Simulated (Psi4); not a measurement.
# OsO4 (osmium tetroxide): PBE/def2-SVP (core potential)

What is the energy change on altering one bond length of OsO4 (osmium tetroxide) at PBE/def2-SVP (core potential)? 

The calculation is run with Psi4 1.11.

### 1 The system as given

OsO4: 5 atoms, total charge 0, spin state singlet. SMILES: `[O]=[Os](=[O])(=[O])=[O]`. Geometry: relaxed at PBE0-D4/def2-TZVP.

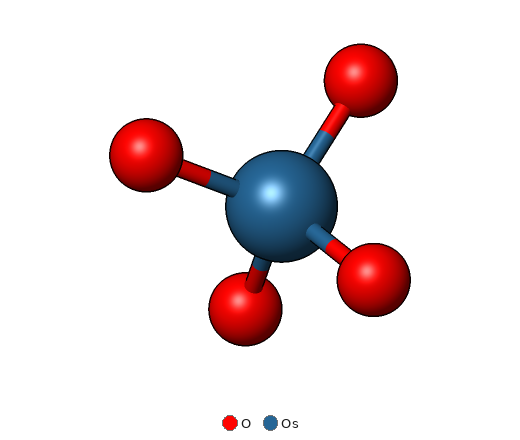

The structure, seen from a chosen angle (oxygen red, osmium blue).

### 2 Energy and forces at PBE/def2-SVP (core potential)

o4os.dat reads:

```
memory 2.2 GB

molecule system {
  0 1
  O
  Os 1 R2
  O 2 R3 1 A3
  O 2 R4 3 A4 1 D4
  O 2 R5 4 A5 1 D5

  R2 = 1.690564
  R3 = 1.690561
  A3 = 109.47113
  R4 = 1.690558
  A4 = 109.47131
  D4 = -119.99981
  R5 = 1.690561
  A5 = 109.47124
  D5 = -119.99978
  units angstrom
  symmetry c1
  no_reorient
  no_com
}

set reference rks
set puream true
set e_convergence 1e-09
set d_convergence 1e-08
set scf_type pk
set dft_radial_points 99
set dft_spherical_points 590

e_tot, wfn = gradient('pbe/def2-SVP', return_wfn=True)
oeprop(wfn, 'QUADRUPOLE', 'LOWDIN_CHARGES', 'WIBERG_LOWDIN_INDICES', title='PBE')
print_variables()
```

The run is started by

```bash
$ psi4 o4os.dat o4os.out -n 1
```

o4os.out:

```text
[...]
    !!!  WARNING: ECP capability is in beta. Please check occupations closely.  !!!
[...]
  Running in c1 symmetry.
[...]
  Nuclear repulsion =  233.872241362627193
[...]
  Multiplicity = 1
[...]
  Nalpha       = 24
  Nbeta        = 24
[...]
    Number of basis functions: 88
[...]
 WARNING: Atomic UHF is not converging! Try casting from a smaller basis or call Rob at CCMST.
   -------------------------
[...]
   @RKS iter   1:  -389.01773362114858    1.25314e+00   2.57243e-02 DIIS/ADIIS
[...]
   @RKS iter  16:  -391.16718317369885   -5.96856e-11   7.50019e-09 DIIS
[...]
    Orbital Energies [Eh]
    ---------------------
    Doubly Occupied:
       1A    -18.841285     2A    -18.841145     3A    -18.841145
       4A    -18.841144     5A     -3.545847     6A     -2.019947
       7A     -2.019947     8A     -2.019946     9A     -0.929598
      10A     -0.906137    11A     -0.906136    12A     -0.906136
      13A     -0.494708    14A     -0.494708    15A     -0.483964
      16A     -0.483963    17A     -0.483963    18A     -0.402834
      19A     -0.347061    20A     -0.347060    21A     -0.347060
      22A     -0.328013    23A     -0.328013    24A     -0.328013
[...]
  @RKS Final Energy:  -391.16718317369885
   => Energetics <=
    Nuclear Repulsion Energy =            233.8722413626271930
    One-Electron Energy =               -1032.2477593630283081
    Two-Electron Energy =                 450.6248002190430952
    DFT Exchange-Correlation Energy =     -43.4164653923407826
    Empirical Dispersion Energy =           0.0000000000000000
    VV10 Nonlocal Energy =                  0.0000000000000000
    Total Energy =                       -391.1671831736988452
[...]
  -Total Gradient:
     Atom            X                  Y                   Z
    ------   -----------------  -----------------  -----------------
       1        0.000007979930    -0.000005223814     0.034983502683
       2        0.000002138292     0.000001301496     0.000005853227
       3        0.000006815042     0.032942244668    -0.011687314125
       4       -0.028550425013    -0.016477411554    -0.011659402784
       5        0.028570594067    -0.016502606998    -0.011665439615
[...]
 Multipole Moments:
 ------------------------------------------------------------------------------------
     Multipole            Electronic (a.u.)      Nuclear  (a.u.)        Total (a.u.)
 ------------------------------------------------------------------------------------
 L = 1.  Multiply by 2.5417464519 to convert [e a0] to [Debye]
 Dipole X            :         -0.0000050            0.0000093            0.0000043
 Dipole Y            :         -0.0000215            0.0000224            0.0000009
 Dipole Z            :          0.0001422           -0.0001317            0.0000105
 Magnitude           :                                                    0.0000114
 L = 2.  Multiply by 1.3450342976 to convert [e a0^2] to [Debye ang]
 Quadrupole XX       :       -143.5393152          108.8648010          -34.6745142
 Quadrupole XY       :          0.0002488           -0.0002349            0.0000138
[...]
```

Run time: 13 s. Hardware: 1 thread of Intel Xeon 6975P-C (Granite Rapids), shared host; peak memory 0.91 GiB.

### 3 The distorted shape

input.json reads:

```json
{
 "schema_name": "qcschema_input",
 "schema_version": 1,
 "molecule": {
  "schema_name": "qcschema_molecule",
  "schema_version": 2,
  "symbols": ["O", "Os", "O", "O", "O"],
  "geometry": [-2.52789798, -0.38291709, 4.05290696, 0.0, 0.0, 0.0, 2.7061445, -1.67622487, 0.27043871, -1.7194807, -1.13993949, -2.43925848, 0.69861285, 3.07144746, -0.53314843],
  "molecular_charge": 0,
  "molecular_multiplicity": 1,
  "fix_symmetry": "c1",
  "fix_com": true,
  "fix_orientation": true
 },
 "driver": "gradient",
 "model": {
  "method": "pbe",
  "basis": "def2-SVP"
 },
 "keywords": {
  "puream": true,
  "e_convergence": 1e-09,
  "d_convergence": 1e-08,
  "scf_type": "pk",
  "dft_radial_points": 99,
  "dft_spherical_points": 590
 }
}
```

The run is started by

```bash
$ psi4 --qcschema input.json -n 1 --memory 2200MB
```

stdout:

```text
[...]
    !!!  WARNING: ECP capability is in beta. Please check occupations closely.  !!!
[...]
  Running in c1 symmetry.
[...]
  Nuclear repulsion =  212.866860172489254
[...]
  Multiplicity = 1
[...]
  Nalpha       = 24
  Nbeta        = 24
[...]
    Number of basis functions: 88
[...]
 WARNING: Atomic UHF is not converging! Try casting from a smaller basis or call Rob at CCMST.
   -------------------------
[...]
   @RKS iter   1:  -387.86560535923178    2.07996e+00   2.80544e-02 DIIS/ADIIS
[...]
   @RKS iter  97:  -390.99564182112545   -6.30962e-12   4.91914e-09 DIIS
[...]
    Orbital Energies [Eh]
    ---------------------
    Doubly Occupied:
       1A    -18.871556     2A    -18.871463     3A    -18.871462
       4A    -18.812954     5A     -3.543169     6A     -2.023256
       7A     -2.023256     8A     -1.996058     9A     -0.945188
      10A     -0.926954    11A     -0.926953    12A     -0.782511
      13A     -0.503482    14A     -0.503482    15A     -0.473588
      16A     -0.473588    17A     -0.469971    18A     -0.403561
      19A     -0.362142    20A     -0.362141    21A     -0.350264
      22A     -0.319016    23A     -0.250617    24A     -0.250617
[...]
  @RKS Final Energy:  -390.99564182112545
   => Energetics <=
    Nuclear Repulsion Energy =            212.8668601724892540
    One-Electron Energy =                -990.3873776195121081
    Two-Electron Energy =                 429.7038145059303815
    DFT Exchange-Correlation Energy =     -43.1789388800330229
    Empirical Dispersion Energy =           0.0000000000000000
    VV10 Nonlocal Energy =                  0.0000000000000000
    Total Energy =                       -390.9956418211254459
[...]
 Multipole Moments:
 ------------------------------------------------------------------------------------
     Multipole            Electronic (a.u.)      Nuclear  (a.u.)        Total (a.u.)
 ------------------------------------------------------------------------------------
 L = 1.  Multiply by 2.5417464519 to convert [e a0] to [Debye]
 Dipole X            :          7.1291336           -6.7409706            0.3881630
 Dipole Y            :          1.0798668           -1.0210719            0.0587949
 Dipole Z            :        -11.4298438           10.8075101           -0.6223337
 Magnitude           :                                                    0.7358170
[...]
  -Total Gradient:
     Atom            X                  Y                   Z
    ------   -----------------  -----------------  -----------------
       1       -0.056397879127    -0.008542967997     0.090421072668
       2        0.064162701469     0.009716548821    -0.102872660331
       3       -0.020107398327     0.013992632705    -0.005419866178
       4        0.016020939890     0.009601437354     0.016718371492
       5       -0.003710445829    -0.024776724086     0.001139554638
[...]
```

The result, in JSON:

```text
{
 "driver": "gradient",
 "model": {
  "method": "pbe",
  "basis": "def2-SVP"
 },
 "success": true,
 "return_result": [-0.05639787912652723, -0.00854296799731765, 0.09042107266847524, 0.06416270146930794, 0.009716548820604243, -0.10287266033111153, -0.020107398327208925, 0.013992632704692864, -0.005419866177546428, 0.01602093988985892, 0.009601437354131909, 0.016718371491672435, -0.003710445828711259, -0.02477672408567072, 0.0011395546383451693],
 "properties": {
  "calcinfo_nbasis": 88,
  "calcinfo_nmo": 88,
  "calcinfo_nalpha": 24,
  "calcinfo_nbeta": 24,
  "calcinfo_natom": 5,
  "nuclear_repulsion_energy": 212.86686017248925,
  "return_energy": -390.99564182112545,
  "return_gradient": [-0.05639787912652723, -0.00854296799731765, 0.09042107266847524, 0.06416270146930794, 0.009716548820604243, -0.10287266033111153, -0.020107398327208925, 0.013992632704692864, -0.005419866177546428, 0.01602093988985892, 0.009601437354131909, 0.016718371491672435, -0.003710445828711259, -0.02477672408567072, 0.0011395546383451693],
  "scf_one_electron_energy": -990.3873776195121,
  "scf_two_electron_energy": 429.7038145059304,
  "scf_xc_energy": -43.17893888003302,
  "scf_dipole_moment": [0.3881629818814254, 0.05879491572814288, -0.6223337481204627],
  "scf_total_energy": -390.99564182112545,
  "scf_total_gradient": [-0.05639787912652723, -0.00854296799731765, 0.09042107266847524, 0.06416270146930794, 0.009716548820604243, -0.10287266033111153, -0.020107398327208925, 0.013992632704692864, -0.005419866177546428, 0.01602093988985892, 0.009601437354131909, 0.016718371491672435, -0.003710445828711259, -0.02477672408567072, 0.0011395546383451693],
  "scf_iterations": 97
 }
}
```

Wall time 43 s (1 thread of Intel Xeon 6975P-C (Granite Rapids), shared host); peak memory 0.87 GiB.

### 4 Summary of results

At PBE/def2-SVP (core potential):

| quantity | value |
| --- | --- |
| first shape: total energy | -391.16718 Eh |
| first shape: dipole moment | 0.00 D |
| first shape: HOMO energy | -8.93 eV |
| first shape: LUMO energy | -4.66 eV |
| first shape: HOMO–LUMO gap | 4.27 eV |
| first shape: largest force on an atom | 1.800 eV/Å |
| distorted shape: total energy | -390.99564 Eh |
| distorted shape: dipole moment | 1.87 D |
| distorted shape: HOMO energy | -6.82 eV |
| distorted shape: LUMO energy | -5.78 eV |
| distorted shape: HOMO–LUMO gap | 1.04 eV |
| distorted shape: largest force on an atom | 6.255 eV/Å |
| energy change with the O1–Os2 bond stretched from 1.691 to 2.536 Å | 4.668 eV |

In words: With the O1–Os2 bond stretched from 1.691 to 2.536 Å the energy rises by 4.67 eV (450 kJ/mol). The first shape isn't relaxed at this level, so the change isn't measured from a minimum. A restricted reference can't describe the breaking bond well at this length. The largest force (first shape) is 1.80 eV/Å: the shape isn't a stationary point for this species at this level.
